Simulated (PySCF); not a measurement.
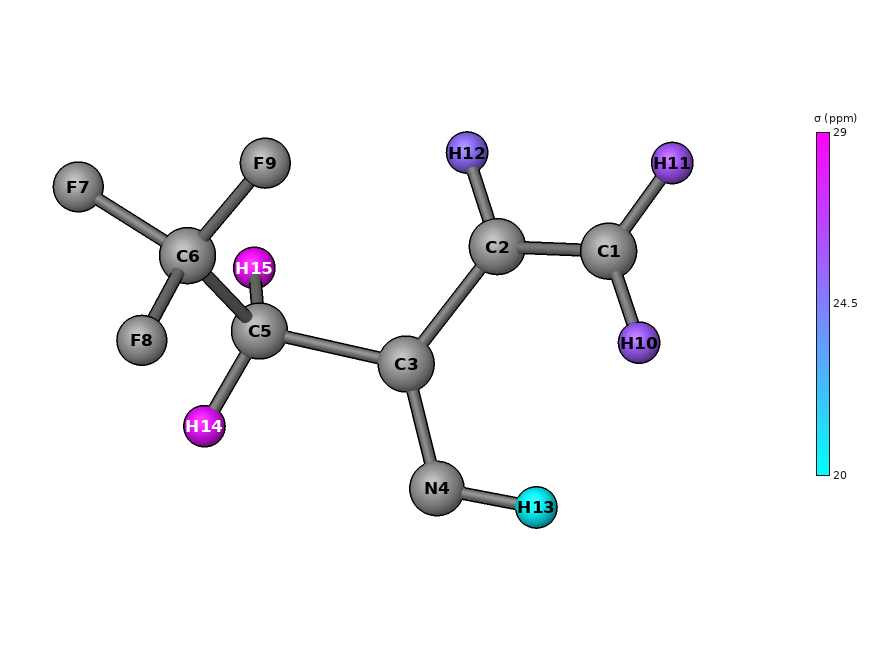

Atoms are coloured by their isotropic NMR shieldings (H only, the others grey). Geometry: an image of a reaction path computed with GFN2-xTB, not a minimum. Method: GIAO PBE0/pcSseg-1 NMR shielding, non-relativistic, gas phase (PySCF 2.14.0).

Q: Which H atom is the most shielded (lowest chemical shift)?

A: H15 (28.52 ppm).

Q: Which H atom is the least shielded (highest chemical shift)?

A: H13 (20.21 ppm).

Q: How wide is the range of H shifts?

A: 8.31 ppm.

Give the isotropic NMR shieldings of the H atoms atom by atom.

```json
{"atom": "H10", "σ (ppm)": "25.63"}
{"atom": "H11", "σ (ppm)": "25.91"}
{"atom": "H12", "σ (ppm)": "25.10"}
{"atom": "H13", "σ (ppm)": "20.21"}
{"atom": "H14", "σ (ppm)": "28.26"}
{"atom": "H15", "σ (ppm)": "28.52"}
```

The PBE0/pcSseg-1 NMR shielding run behind this (15 atoms in its input) took 45 s of wall time on one thread of Arm Neoverse V1, with a peak memory of 0.81 GiB. The host was shared, so the time is rough.
